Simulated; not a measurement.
## free-standing square Fe monolayer, spacing 2.671 A: which magnetic order is lowest

A self-consistent run ends on one state, which hangs on the start. Several orders of free-standing square Fe monolayer, spacing 2.671 A are therefore started and their energies compared.

Program: an electronic-structure code. Level of theory: LDA; plane-wave spin-polarised DFT, collinear, PAW, self-consistent single point; PAW set soft_1. Results are calculated unless marked as measured.

## 1. The starting structure

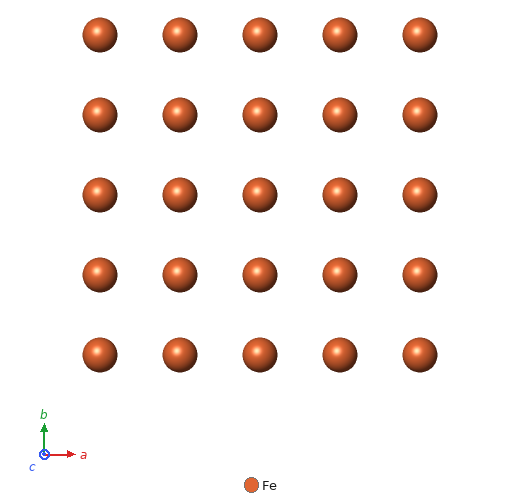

Start, viewed from above; iron orange. 4×4×1 cells are drawn. Some periodic images of atoms are drawn too.

The cell holds 1 atom: 1 Fe. Its edges and angles: a = 2.671 Å, b = 2.671 Å, c = 14.000 Å, α = 90.0°, β = 90.0°, γ = 90.0°. model lattice. Vacuum lies along c.

## 2. Start 1: ferro +

The first start has every moment pointing the same way.

The input, input.yaml:

```yaml
crystal:
  lattice:
    - [2.671, 0.0, 0.0]
    - [0.0, 2.671, 0.0]
    - [0.0, 0.0, 14.0]
  atoms:
    - { symbol: Fe, position: [0.0, 0.0, 0.5], spin: 2.8 }
magnetization:
  spin_polarized: true
kpoints:
  mp_grid: { grid: [16, 16, 1] }
hamiltonian:
  xc: lda
  pseudopotentials: { kind: paw, paw: { folder: soft_1 }, xc_functional: pbe }
scf:
  occupations: { method: fermi_dirac, width: 0.05 }
  lower_state_search: "off"
checkpoint:
  write: ground.run
  compress: false
  write_wavefunctions: false
  write_every: 100000
output:
  write_density: true
  write_potential: true
  elf: true
  volumetric_format: npy
```

Run with:

```bash
> dft run input.yaml --threads 4 --pin off --max-ram 8192MiB --backend cpu --events-out ev --progress --plain --runs-dir out
```

Numbers of over 12 decimals in the logs are rounded to 6 here.

Log:

```text
Engine: dft, aarch64-unknown-linux-gnu
Pseudopotentials: kind: paw
Pseudopotential: Fe, paw, valence charge 16, recommended cutoff 420 eV (normal), soft_1/Fe.paw
Functional definition: SPW92
  exchange = slater_x
  correlation = pw_c
Crystal: 1 atoms, lattice volume = 99.879 Å³
Basis set: ecut = 420 eV, 1947 PW (Γ)
Bands: 14, of which v1, the nominal top of the filled ones, is band 8 counted from 1 (7 counted from 0)
Symmetry: 16 space group operations
Space group: P4/mmm (ITA 123), of the structure as read, at distance tolerance 4.6e-5 Å
Magnetic group: BNS 123.339 (UNI 999), of the structure as read, at distance tolerance 4.6e-5 Å
k-points: 45 of 256
Non-local potential: Fe, projectors of the file, l = 0: 3, l = 1: 2, l = 2: 3, l = 3: 1
PAW form: soft (Blöchl's): semilocal exchange-correlation on the pseudo side does not see the compensation charge
PAW frozen core: Fe, regenerated for the run's functional, and the local potential with it (the file was generated under x = pbe(κ = 0.804, μ = 0.219515), c = pbe(β = 0.066725))
PAW one-centre angular grid: Fe, 590 points (default); XC on 64 Gauss nodes
Initial density: superposition of atomic densities (neutral atoms: chi_scale 0, normalization atom)
Starting moments: Σ|m| = 2.8 μB on 1 of 1 site
Initial wavefunctions: pseudopotential atomic-orbital guess
Functional: x = slater, c = lda
SCF iter   1: F=—  HF=-4417.244683 eV  |F-HF|=—  |Δ(HF+E_count)|=         —  Δρ=2.85e-2 (↑2.85e-2 ↓2.22e-2)  dr2=2.23e0  dr2_m=1.79e-1  M=2.981 μB ∫|m|=2.987 μB  β_m=1.00  ethr=3.10e-3  ⟨swp⟩=5.8  Hψ=7095  notcnv=0
preconditioner: auto → LDOS  [metal: Δε(μ)=0.002 eV  Ē_g=7.680 eV  σ=0.050 eV  W_gap=0.01  n_scr=8 (ndim 8)  ℏωp=10.5 eV  f_vac=0.681  D(μ)=2.49/eV (n_scr^D=8)]
spin=Collinear: LDOS preconditioning applied to the charge; magnetization (m = ρ↑ − ρ↓) channel mixes plain (no charge-response kernel on spin).
SCF iter   2: F=—  HF=-4416.990774 eV  |F-HF|=—  |Δ(HF+E_count)|=   2.54e-1  Δρ=1.51e-2 (↑1.51e-2 ↓6.48e-3)  dr2=7.05e-1  dr2_m=3.76e-2  M=3.072 μB ∫|m|=3.096 μB  β_m=1.00  ethr=3.10e-3  ⟨swp⟩=2.4  Hψ=2834  notcnv=0  defer=38
SCF iter   3: F=—  HF=-4416.840972 eV  |F-HF|=—  |Δ(HF+E_count)|=   1.50e-1  Δρ=5.38e-3 (↑5.38e-3 ↓4.83e-3)  dr2=1.20e-1  dr2_m=1.09e-2  M=3.103 μB ∫|m|=3.132 μB  β_m=1.00  ethr=3.10e-3  ⟨swp⟩=2.4  Hψ=1772  notcnv=0  defer=38
SCF iter   4: F=—  HF=-4416.843522 eV  |F-HF|=—  |Δ(HF+E_count)|=   2.55e-3  Δρ=3.89e-3 (↑3.10e-3 ↓3.89e-3)  dr2=2.33e-2  dr2_m=3.24e-3  M=3.126 μB ∫|m|=3.160 μB  β_m=1.00  ethr=7.52e-4  ⟨swp⟩=2.4  Hψ=2083  notcnv=0  defer=41
SCF iter   5: F=—  HF=-4416.858239 eV  |F-HF|=—  |Δ(HF+E_count)|=   1.47e-2  Δρ=2.13e-3 (↑1.78e-3 ↓2.13e-3)  dr2=3.30e-3  dr2_m=1.88e-3  M=3.145 μB ∫|m|=3.182 μB  β_m=1.00  ethr=1.46e-4  ⟨swp⟩=2.9  Hψ=2302  notcnv=0  defer=41
SCF iter   6: F=—  HF=-4416.868421 eV  |F-HF|=—  |Δ(HF+E_count)|=   1.02e-2  Δρ=9.25e-4 (↑9.25e-4 ↓7.54e-4)  dr2=5.54e-4  dr2_m=3.23e-4  M=3.153 μB ∫|m|=3.192 μB  β_m=0.30  ethr=2.06e-5  ⟨swp⟩=2.1  Hψ=1784  notcnv=0  defer=37
Mixer restart at iter 6: flushing history
spin-set hold released at iteration 6 (site moments contracting): the magnetisation degrees of freedom join the quasi-Newton model from the next iteration; the mixer history was flushed
SCF iter   7: F=—  HF=-4416.876644 eV  |F-HF|=—  |Δ(HF+E_count)|=   8.22e-3  Δρ=7.30e-4 (↑7.25e-4 ↓7.30e-4)  dr2=3.08e-4  dr2_m=3.47e-4  M=3.155 μB ∫|m|=3.195 μB  β_m=0.65  ethr=3.46e-6  ⟨swp⟩=2.2  Hψ=1807  notcnv=0  defer=37
SCF iter   8: F=—  HF=-4416.885029 eV  |F-HF|=—  |Δ(HF+E_count)|=   8.39e-3  Δρ=3.57e-4 (↑2.80e-4 ↓3.57e-4)  dr2=2.24e-5  dr2_m=8.72e-5  M=3.162 μB ∫|m|=3.204 μB  β_m=0.79  ethr=1.92e-6  ⟨swp⟩=2.1  Hψ=2406  notcnv=0  defer=35
SCF iter   9: F=—  HF=-4416.885075 eV  |F-HF|=—  |Δ(HF+E_count)|=   4.51e-5  Δρ=1.05e-4 (↑3.34e-5 ↓1.05e-4)  dr2=8.20e-6  dr2_m=2.71e-6  M=3.161 μB ∫|m|=3.204 μB  β_m=0.76  ethr=1.40e-7  ⟨swp⟩=2.2  Hψ=2066  notcnv=0  defer=35
[...]
SCF iter  13: F=—  HF=-4416.885076 eV  |F-HF|=—  |Δ(HF+E_count)|=   1.37e-8  Δρ=1.23e-5 (↑8.94e-6 ↓1.23e-5)  dr2=2.95e-7  dr2_m=5.91e-9  M=3.161 μB ∫|m|=3.204 μB  β_m=0.65  ethr=6.25e-10  ⟨swp⟩=2.0  Hψ=1980  notcnv=0
iter 14 did not close the SCF: its close was put off for the readings that it lacked (scf_convergence_deferred on its scf_iter line)
SCF iter  14: F=-4416.885076 eV  HF=-4416.885076 eV  |F-HF|=1.48e-9  |Δ(HF+E_count)|=   3.05e-8  Δρ=6.35e-7 (↑6.35e-7 ↓5.90e-7)  dr2=2.36e-9  dr2_m=4.72e-11  M=3.161 μB ∫|m|=3.204 μB  β_m=0.83  ethr=6.25e-10  ⟨swp⟩=2.5  Hψ=4620  notcnv=0
iter 15 did not close the SCF: its close was put off for the readings that it lacked (scf_convergence_deferred on its scf_iter line)
SCF iter  15: F=-4416.885076 eV  HF=-4416.885076 eV  |F-HF|=1.82e-12  |Δ(HF+E_count)|=  8.19e-11  Δρ=1.27e-7 (↑1.02e-7 ↓1.27e-7)  dr2=6.81e-12  dr2_m=5.66e-12  M=3.161 μB ∫|m|=3.204 μB  β_m=0.77  ethr=1.47e-11  ⟨swp⟩=1.2  Hψ=3361  notcnv=0
iter 16 did not close the SCF: its close was put off for the readings that it lacked (scf_convergence_deferred on its scf_iter line)
SCF iter  16: F=-4416.885076 eV  HF=-4416.885076 eV  |F-HF|=5.46e-12  |Δ(HF+E_count)|=  9.09e-13  Δρ=4.02e-8 (↑4.02e-8 ↓3.24e-8)  dr2=4.37e-13  dr2_m=6.40e-13  M=3.161 μB ∫|m|=3.204 μB  β_m=0.88  ethr=1.00e-12  ⟨swp⟩=1.0  Hψ=2841  notcnv=0
iter 17 did not close the SCF: its close was put off for the readings that it lacked (scf_convergence_deferred on its scf_iter line)
SCF iter  17: F=-4416.885076 eV  HF=-4416.885076 eV  |F-HF|=9.09e-12  |Δ(HF+E_count)|=  4.55e-12  Δρ=1.66e-8 (↑4.44e-9 ↓1.66e-8)  dr2=1.43e-13  dr2_m=4.71e-14  M=3.161 μB ∫|m|=3.204 μB  β_m=0.81  ethr=1.00e-12  ⟨swp⟩=1.0  Hψ=2841  notcnv=0
SCF iter  18: F=-4416.885076 eV  HF=-4416.885076 eV  |F-HF|=2.73e-12  |Δ(HF+E_count)|=    0.00e0  Δρ=4.40e-9 (↑1.97e-9 ↓4.40e-9)  dr2=2.27e-14  dr2_m=1.81e-15  M=3.161 μB ∫|m|=3.204 μB  ethr=1.00e-12  ⟨swp⟩=1.0  Hψ=2841  notcnv=0
SCF 1 converged in 18 iterations: F = -4416.885076 eV  dr2 = 2.27e-14
  greatest PAW one-centre occupation: 1.002 electrons in one spin orbital (limit 2), on the Fe atom at site 0 (counted from 0), in its partial waves of l = 1
WARN: The output density's exchange-correlation potential varies sharply where the density is thin. Do not read a vacuum level from v_tot or v_xc, or from such a field of the output density. On a cell that repeats whose density bears no net charge and no dipole along the vacuum's axis use v_es (v_loc + v_h of the components); under efield.dipole_correction with no amplitude use v_es + v_field, which holds any externa [...]
SCF converged after 18 iterations
Magnetization: 3.1612 μB (9.5806 up, 6.4194 down)
Absolute magnetization: 3.2038 μB (∫|ρ↑−ρ↓|, with the PAW one-centre terms)
Spin contamination: 0.0463 ħ² per cell (⟨S²⟩ above its minimum at these occupations)
Per-site moments (μB) at R_I (Å): [(3.065904, 1.1017875)]
Free energy (F): -4416.885076 eV
Harris-Foulkes:  -4416.885076 eV  (|F-HF|=2.73e-12)
Internal energy: -4416.862783 eV  (E = F + TS)
E sigma→0 (E₀):  -4416.873930 eV
Entropy (-TS):   -0.022292 eV (-22.292 meV/atom)
Fermi energy:    -1.699309 eV
--- Per-component energies (eV) ---
  E_band       = -530.776098
  E_kinetic    = 323.619215
  E_local      = -8727.730032  (includes V_loc(G=0)·N_el)
  E_nonlocal   = 300.969271
  E_hartree    = 4019.631223
  E_xc         = -104.317629
  E_vxc        = -134.571105  (∫ρ·V_xc dr)
  E_paw        = -1325.669329  (= ΣΔE_a)
  E_vpaw       = -332.324989  (= ΣTr[D̂ρ^β])
  E_aug_tail   = -0.000891  (compensation charges beyond the density's cutoff)
  E_ewald      = 1096.233852
  E_core_change = 0.401536  (= ΣΔE_core)
  E_smearing   = -0.022292  (= −TS)
  E_closure    = 0.000000  (closes the sum)
  Σ components = -4416.885076   (vs F -4416.885076, Δ=0.00e0)
--- Band table (eV; the first three rows and the last of 90) ---
  k-point 0 ↑: bands = [... 4 lower, -6.7177, -4.9569, -4.4899, -3.4644, -3.4644, -3.0043, -1.3239, 2.2504, ... 2 higher]
  k-point 1 ↑: bands = [... 4 lower, -6.6286, -4.9248, -4.4709, -3.5440, -3.4608, -3.0312, -1.1894, 2.3295, ... 2 higher]
  k-point 2 ↑: bands = [... 4 lower, -6.3713, -4.8244, -4.4152, -3.7392, -3.4504, -3.1070, -0.8254, 2.5669, ... 2 higher]
  k-point 44 ↓: bands = [... 4 lower, -2.9861, -1.7820, -1.7820, -0.7062, 0.4680, 4.0872, 4.0872, 8.0126, ... 2 higher]
```

It took 3.5 s on 4 threads of Arm Neoverse V2, shared host; peak memory 0.4 GiB.

The column dr2 measures how far the density is from self-consistency, as an energy; F and HF (Harris–Foulkes) agree once it is small.

Site moment by atom:

```
atom  site moment (μB)
 Fe1              3.07
```

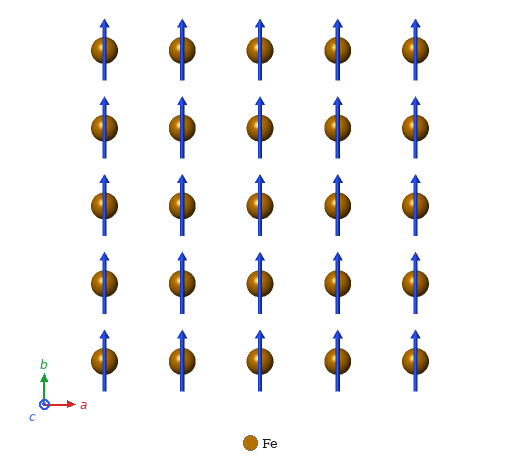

Site moment as arrows, the longest 3.07 μB. Up and down stand for the sign. Arrows give size and sign along the axis of quantisation, drawn up and down the page. 4×4×1 cells are drawn. Some periodic images of atoms are drawn too.

The run ends ferromagnetic, with moments up to 3.07 μB.

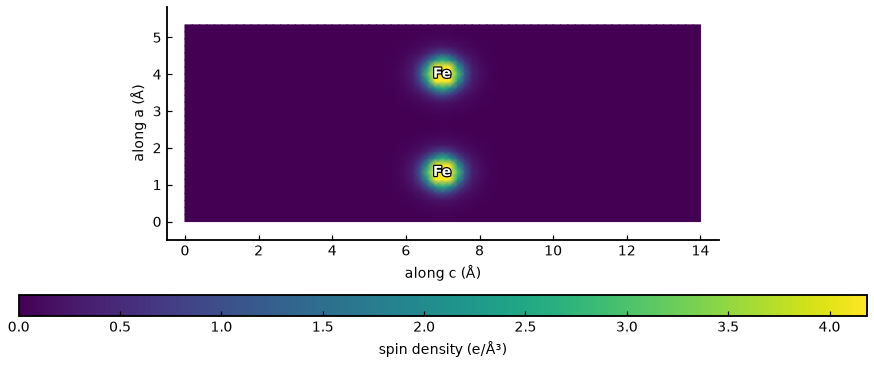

Spin density in the ca plane at fractional y = 0.000, with atoms of Fe within 0.2 Å of it. The map starts off the cell's origin, so that atoms lie inside it.

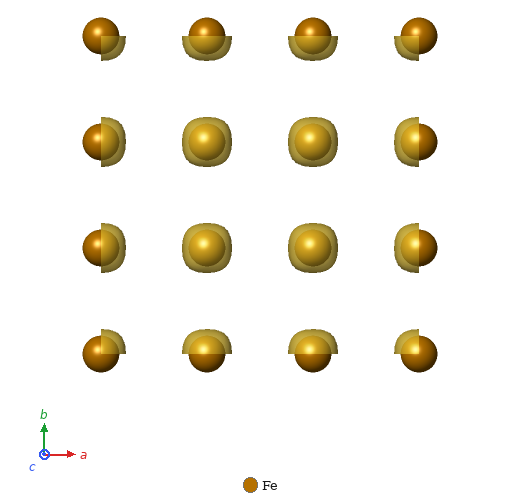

Surface of spin density = 0.64 e/Å³, which holds about 70 % of the integral of its size. 3×3×1 cells are drawn.

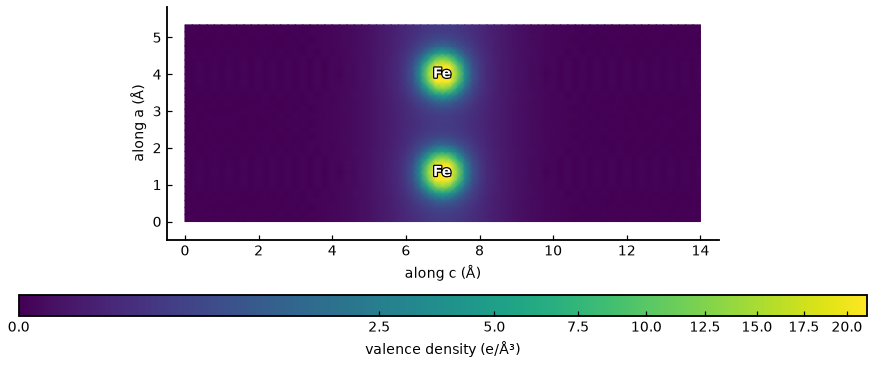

Valence density in the ca plane at fractional y = 0.000, with atoms of Fe within 0.2 Å of it. It is the smooth field of the valence electrons, not physical close to the nuclei. The map starts off the cell's origin, so that atoms lie inside it. The colour scale is stretched toward low values.

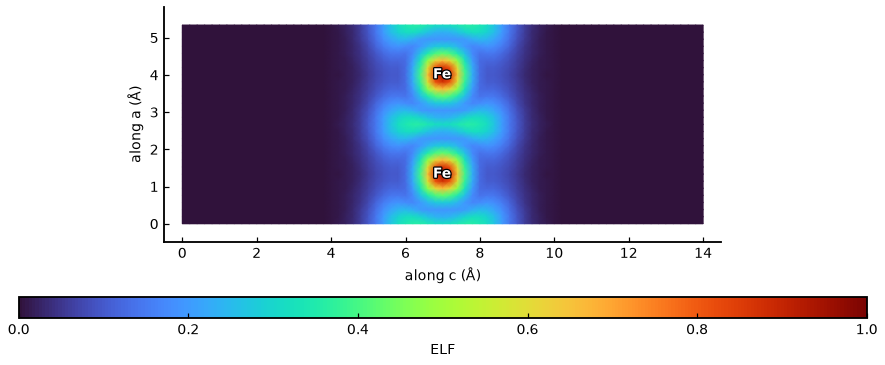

ELF in the ca plane at fractional y = 0.000, with atoms of Fe within 0.2 Å of it. It is the smooth field of the valence electrons, not physical close to the nuclei. The map starts off the cell's origin, so that atoms lie inside it.

[end of part 1 of 2]

[Logs and program files are shortened in this print: banners, set-up blocks, solver, clock and traceback lines can be left out without a mark of their own.]

[Logs are printed without paths, hosts, clocks, repeated set-up lines and the standing remarks that a program may print on its own settings, such as how far it seeks lower states.]

[Hosts, paths, dates, database ids (printed as entryN), source tags and the programs' standing remarks are cut or masked in the printed files.]

[Where a cell is said to come from a database of computed structures, the database is the Materials Project.]
